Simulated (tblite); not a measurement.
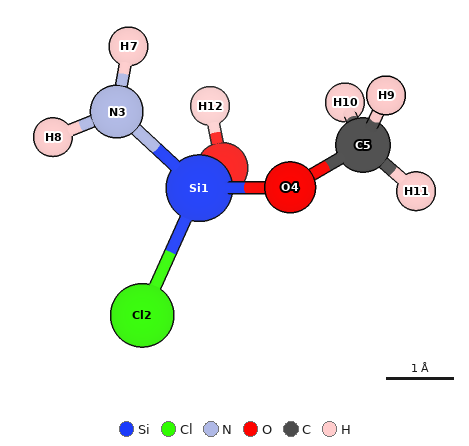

Figure 1. The starting structure (ball-and-stick view, seen at a tilt; atoms are numbered from 1 in the order of the input). Bond lengths as drawn: Cl–Si 2.09 Å, C–H 1.09 to 1.14 Å, C–O 1.38 Å, H–N 1.04 to 1.07 Å, H–O 0.98 Å, N–Si 1.77 Å and O–Si 1.69 to 1.71 Å.

# Run report: CH₆ClNO₂Si, geometry relaxation

The run: geometry relaxation of CH₆ClNO₂Si. Method and program: GFN2-xTB geometry optimisation, gas phase (tblite 0.8.0).

## Input file
```
{"job": {"kind": "relax", "xc": "GFN2-xTB", "basis": "xTB"}, "charge": 0, "multiplicity": 1}
Si    -0.434220    -0.572621     0.495864
Cl    -0.792935    -2.294892     1.623287
N     -1.701707     0.586313     0.933514
O      1.103338    -0.010273     0.915195
C      1.847444     0.413335    -0.161319
O     -0.606429    -0.984084    -1.153974
H     -1.832452     1.333310     0.218154
H     -2.589502     0.039629     1.150807
H      2.217729     1.451176     0.124756
H      1.226187     0.581047    -1.076545
H      2.668986    -0.260540    -0.399758
H     -1.044757    -0.271968    -1.662634
```

The first line tells a small driver script what to run in tblite; the rest is the geometry in Å.

Hardware: 1 CPU thread, shared host.

Run as:
```bash
OMP_NUM_THREADS=1 python <driver script> task.json out
```

## Output
```
step      E/eV     max force
  0    -616.21010    2.823
  1    -616.53140    1.564
  2    -616.70547    0.951
  3    -616.74740    0.470
  4    -616.76351    0.368
  5    -616.77910    0.499
  6    -616.80431    0.741
  7    -616.82581    0.557
  8    -616.83961    0.272
  9    -616.84950    0.290
 10    -616.86116    0.499
 11    -616.87505    0.513
 12    -616.88622    0.290
 13    -616.89407    0.276
 14    -616.90281    0.401
 15    -616.91688    0.673
 16    -616.93566    0.734
 17    -616.95504    0.483
 18    -616.96096    0.864
 19    -616.97554    0.563
 20    -616.98507    0.365
 21    -616.99923    0.663
 22    -617.00993    0.315
 23    -617.02139    0.245
 24    -617.03390    0.344
 25    -617.03911    0.302
 26    -617.04389    0.266
 27    -617.05630    0.280
 28    -617.06016    0.234
 29    -617.06255    0.140
 30    -617.06645    0.209
 31    -617.06981    0.294
 32    -617.07452    0.336
 33    -617.07788    0.248
 34    -617.08040    0.163
 35    -617.08216    0.097
 36    -617.08381    0.132
 37    -617.08667    0.135
 38    -617.09097    0.126
 39    -617.09419    0.111
 40    -617.09497    0.090
 41    -617.09629    0.116
 42    -617.09704    0.175
 43    -617.09771    0.120
 44    -617.09866    0.052
 45    -617.09903    0.052
 46    -617.09958    0.050
 47    -617.09989    0.054
 48    -617.10034    0.058
 49    -617.10107    0.081
 50    -617.10208    0.103
 51    -617.10314    0.093
 52    -617.10399    0.107
 53    -617.10475    0.061
 54    -617.10551    0.063
 55    -617.10632    0.081
 56    -617.10687    0.066
 57    -617.10749    0.070
 58    -617.10820    0.088
 59    -617.10910    0.088
 60    -617.10999    0.102
 61    -617.11077    0.151
 62    -617.11171    0.146
 63    -617.11308    0.101
 64    -617.11515    0.144
 65    -617.11688    0.156
 66    -617.11882    0.119
 67    -617.12005    0.135
 68    -617.12156    0.151
 69    -617.12308    0.105
 70    -617.12470    0.109
 71    -617.12582    0.127
 72    -617.12698    0.115
 73    -617.12856    0.123
 74    -617.13063    0.114
 75    -617.13291    0.120
 76    -617.13501    0.145
 77    -617.13693    0.152
 78    -617.13912    0.219
 79    -617.14192    0.254
 80    -617.14498    0.195
 81    -617.14686    0.130
 82    -617.14848    0.121
 83    -617.14942    0.066
 84    -617.14983    0.049
 85    -617.14999    0.040
 86    -617.15017    0.041
 87    -617.15038    0.046
 88    -617.15055    0.044
 89    -617.15076    0.037
 90    -617.15096    0.038
 91    -617.15120    0.034
 92    -617.15147    0.037
 93    -617.15172    0.044
 94    -617.15189    0.039
 95    -617.15198    0.024
 96    -617.15204    0.018
 97    -617.15209    0.025
 98    -617.15215    0.024
 99    -617.15223    0.023
100    -617.15233    0.032
101    -617.15249    0.043
102    -617.15273    0.046
103    -617.15297    0.044
104    -617.15317    0.026
105    -617.15330    0.027
106    -617.15341    0.025
107    -617.15349    0.021
108    -617.15354    0.019
109    -617.15357    0.018
110    -617.15360    0.016
111    -617.15364    0.021
112    -617.15370    0.022
113    -617.15375    0.026
114    -617.15381    0.018
115    -617.15386    0.019
116    -617.15392    0.021
117    -617.15396    0.019
118    -617.15399    0.013
119    -617.15401    0.012
120    -617.15404    0.012
121    -617.15405    0.008
122    -617.15406    0.006
```

## Trajectory as extended XYZ (Å, eV, eV/Å), 9 of the 26 frames kept, from step=0 to step=122
```
12
Properties=species:S:1:pos:R:3:forces:R:3 step=0 energy=-616.21010
Si   -0.4342   -0.5726    0.4959   -0.1750  -0.6500   0.5900
Cl   -0.7929   -2.2949    1.6233    0.2960   1.0890  -0.7630
N    -1.7017    0.5863    0.9335   -0.4500  -1.1190  -0.7060
O     1.1033   -0.0103    0.9152   -2.4340  -1.3070  -0.5800
C     1.8474    0.4133   -0.1613    0.5760   2.3420  -0.7810
O    -0.6064   -0.9841   -1.1540   -0.0480   1.2860   1.1710
H    -1.8325    1.3333    0.2182   -0.2670  -0.8560   1.0310
H    -2.5895    0.0396    1.1508    1.3600   1.4430  -0.4880
H     2.2177    1.4512    0.1248    0.0980  -1.0980  -0.4010
H     1.2262    0.5810   -1.0765    0.6320  -0.2910   0.4780
H     2.6690   -0.2605   -0.3998   -0.0010   0.0590   0.1350
H    -1.0448   -0.2720   -1.6626    0.4130  -0.8980   0.3140
12
Properties=species:S:1:pos:R:3:forces:R:3 step=15 energy=-616.91688
Si   -0.5286   -0.6177    0.4347   -0.1330   0.1310  -0.0950
Cl   -0.7417   -2.2426    1.5570   -0.0260  -0.0490   0.0110
N    -1.7798    0.4810    0.8574   -0.1560   0.1320  -0.0110
O     0.9478   -0.0236    0.7218   -0.1430  -0.1970   0.3370
C     1.8862    0.4728   -0.1709    0.2510   0.5060  -0.3650
O    -0.5577   -0.9981   -1.1518    0.0090  -0.0630  -0.2230
H    -1.8345    1.3995    0.4503    0.0320  -0.0460   0.0840
H    -2.6333    0.2401    1.3354    0.2890  -0.0670  -0.0560
H     2.2439    1.4338    0.2214    0.0960  -0.1870  -0.0490
H     1.4650    0.6515   -1.1654   -0.0900  -0.0500   0.0560
H     2.7213   -0.2210   -0.3007   -0.0390   0.0010   0.2280
H    -1.1268   -0.5654   -1.7819   -0.0920  -0.1120   0.0820
12
Properties=species:S:1:pos:R:3:forces:R:3 step=30 energy=-617.06645
Si   -0.5576   -0.5722    0.3127    0.0530  -0.0300  -0.0010
Cl   -0.7812   -2.2092    1.4528   -0.0030  -0.0480  -0.0470
N    -1.8911    0.4631    0.6649   -0.0710   0.0480   0.1060
O     0.8800    0.0600    0.6838    0.0450   0.0470  -0.0610
C     1.9177    0.5207   -0.1440    0.0110  -0.1690   0.0810
O    -0.5407   -0.9275   -1.2746   -0.1590   0.0930  -0.0980
H    -1.7414    1.4587    0.6447    0.0020   0.0180  -0.0490
H    -2.4462    0.2348    1.4734   -0.0320   0.0090  -0.0220
H     2.2735    1.4584    0.2809    0.0770   0.0400  -0.0730
H     1.5896    0.6653   -1.1728   -0.1010   0.0480   0.0410
H     2.7195   -0.2204   -0.1462    0.0570   0.0480   0.0500
H    -1.3603   -0.9213   -1.7683    0.1210  -0.1050   0.0720
12
Properties=species:S:1:pos:R:3:forces:R:3 step=45 energy=-617.09903
Si   -0.5681   -0.5285    0.2935    0.0130   0.0140   0.0210
Cl   -0.7871   -2.2545    1.3048   -0.0240   0.0120   0.0040
N    -1.8887    0.4923    0.7192   -0.0280  -0.0050   0.0320
O     0.8663    0.1032    0.6767    0.0010   0.0260  -0.0080
C     1.9369    0.5164   -0.1326   -0.0170  -0.0210   0.0200
O    -0.5756   -0.7993   -1.3103    0.0200   0.0060  -0.0290
H    -1.7749    1.4901    0.6493    0.0060  -0.0190  -0.0150
H    -2.4458    0.2683    1.5251    0.0080  -0.0150   0.0280
H     2.3027    1.4656    0.2647    0.0130  -0.0220  -0.0460
H     1.6160    0.6434   -1.1667    0.0320  -0.0060   0.0230
H     2.7352   -0.2290   -0.0897   -0.0370   0.0280  -0.0030
H    -1.3553   -1.1574   -1.7266    0.0130   0.0010  -0.0270
12
Properties=species:S:1:pos:R:3:forces:R:3 step=60 energy=-617.10999
Si   -0.5833   -0.4847    0.2861   -0.0410   0.0280  -0.0170
Cl   -0.8242   -2.2583    1.2228    0.0830   0.0550  -0.0200
N    -1.9283    0.4695    0.7764   -0.0190   0.0030   0.0620
O     0.8099    0.2431    0.6608   -0.0050  -0.0090  -0.0090
C     1.9350    0.5020   -0.1399    0.0200  -0.0070   0.0360
O    -0.5614   -0.7043   -1.3250    0.0060  -0.0260  -0.0250
H    -1.8828    1.4670    0.6429   -0.0110  -0.0410  -0.0170
H    -2.3700    0.2628    1.6570    0.0050   0.0080  -0.0400
H     2.3604    1.4489    0.1891    0.0050   0.0710   0.0160
H     1.6608    0.5690   -1.1919   -0.0200  -0.0310  -0.0010
H     2.6790   -0.2838   -0.0088    0.0010  -0.0830   0.0020
H    -1.2334   -1.2207   -1.7621   -0.0250   0.0320   0.0130
12
Properties=species:S:1:pos:R:3:forces:R:3 step=80 energy=-617.14498
Si   -0.5959   -0.3955    0.2276    0.0190  -0.0230  -0.0190
Cl   -0.5190   -2.1838    1.1761    0.0050   0.0580  -0.0430
N    -2.0080    0.3890    0.8138    0.0430   0.1130  -0.0680
O     0.7185    0.4996    0.5146   -0.0030   0.0450   0.0050
C     1.9770    0.4609   -0.1127   -0.0130   0.0550   0.0060
O    -0.6467   -0.6262   -1.3817   -0.1750  -0.0790  -0.0340
H    -2.1383    1.3641    0.5866    0.0230  -0.1240  -0.0160
H    -2.2653    0.2347    1.7726   -0.0240  -0.0230   0.0640
H     2.5045    1.3797    0.1571   -0.0370  -0.1080  -0.0010
H     1.8626    0.4101   -1.1977    0.0060  -0.0240   0.0660
H     2.5377   -0.4088    0.2356    0.0380   0.0330  -0.0310
H    -1.3653   -1.1135   -1.7845    0.1180   0.0760   0.0720
12
Properties=species:S:1:pos:R:3:forces:R:3 step=95 energy=-617.15198
Si   -0.6001   -0.3530    0.1804   -0.0070  -0.0030   0.0000
Cl   -0.3832   -2.1365    1.1097    0.0010  -0.0120  -0.0080
N    -2.0125    0.3635    0.8398    0.0030   0.0190  -0.0030
O     0.6894    0.5923    0.4150   -0.0090   0.0090   0.0050
C     1.9943    0.4471   -0.0877    0.0000  -0.0030   0.0070
O    -0.7512   -0.5796   -1.4214    0.0110  -0.0100  -0.0060
H    -2.2380    1.3041    0.5605    0.0020  -0.0230  -0.0070
H    -2.1905    0.2481    1.8230    0.0040   0.0150   0.0120
H     2.5514    1.3428    0.1863   -0.0050   0.0000   0.0030
H     1.9770    0.3397   -1.1725   -0.0070   0.0090  -0.0130
H     2.4730   -0.4314    0.3490    0.0140  -0.0070   0.0070
H    -1.4479   -1.1267   -1.7746   -0.0070   0.0050   0.0020
12
Properties=species:S:1:pos:R:3:forces:R:3 step=110 energy=-617.15360
Si   -0.6019   -0.3636    0.1744    0.0050   0.0000  -0.0020
Cl   -0.3634   -2.1564    1.0798   -0.0060   0.0090   0.0000
N    -2.0066    0.3530    0.8506   -0.0020   0.0070  -0.0070
O     0.6815    0.5897    0.4101    0.0080  -0.0070  -0.0030
C     1.9927    0.4469   -0.0764   -0.0030  -0.0040   0.0010
O    -0.7701   -0.5782   -1.4277    0.0020   0.0040   0.0110
H    -2.2647    1.2656    0.5130   -0.0150  -0.0060  -0.0010
H    -2.1285    0.3152    1.8484   -0.0020  -0.0030   0.0080
H     2.5446    1.3423    0.2079    0.0040   0.0040   0.0030
H     1.9876    0.3449   -1.1622    0.0040   0.0010   0.0000
H     2.4669   -0.4325    0.3641    0.0100  -0.0020  -0.0060
H    -1.4764   -1.1166   -1.7747   -0.0050  -0.0030  -0.0050
12
Properties=species:S:1:pos:R:3:forces:R:3 step=122 energy=-617.15406
Si   -0.6003   -0.3613    0.1754   -0.0030  -0.0010   0.0040
Cl   -0.3692   -2.1556    1.0791    0.0010   0.0020   0.0000
N    -2.0061    0.3488    0.8557   -0.0020  -0.0030  -0.0010
O     0.6883    0.5839    0.4138   -0.0020   0.0010  -0.0030
C     1.9987    0.4446   -0.0756    0.0010  -0.0030   0.0020
O    -0.7732   -0.5700   -1.4267    0.0020   0.0030   0.0010
H    -2.3004    1.2408    0.4944    0.0010   0.0010  -0.0010
H    -2.1135    0.3347    1.8558    0.0000   0.0000   0.0000
H     2.5501    1.3394    0.2127    0.0010  -0.0030  -0.0020
H     1.9927    0.3477   -1.1619   -0.0010   0.0060   0.0000
H     2.4756   -0.4364    0.3588    0.0020  -0.0020   0.0000
H    -1.4810   -1.1063   -1.7743   -0.0010  -0.0020   0.0010
```

## Key numbers

```csv
quantity,value
outcome,converged
total energy,−617.1541 eV
wall time,2.7 s
peak memory,0.18 GiB
```

Hardware used: one thread of Arm Neoverse V1. The machine was shared with other jobs.
